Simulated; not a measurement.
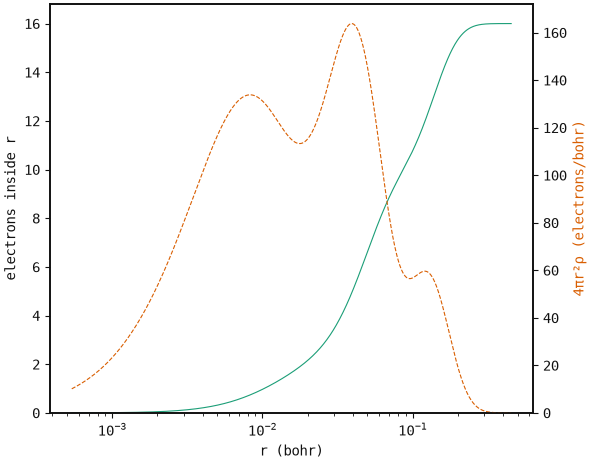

System: Np⁷⁷⁺ (Z = 93, 16 electrons), configuration [Ne] 3s2 3p4 (high spin). Computed with the in-house radial solver: scalar-relativistic Kohn-Sham, SCAN, spin-polarised, spherical densities, finite nucleus.

```
Z 93
configuration [Ne] 3s2 3p4
relativity scalar-relativistic
functional scan,scan
spin polarised
nucleus finite rms 5.7436 fm
c 137.035999084
```

The plot shows the number of electrons inside radius r (solid) and the radial density 4πr²ρ (dashed).

**Read the plot.**

The count levels off at 16 electrons. Half of them lie within 0.0609 bohr, 90 % within 0.167 bohr and 99 % within 0.245 bohr. The radial density has minima at 0.0178 and 0.0960 bohr, where the count stands at 1.9 and 10.5; these part the shells that the density resolves.

Time and hardware: the run behind this took 0.11 s (wall time) on one thread (processor not recorded).
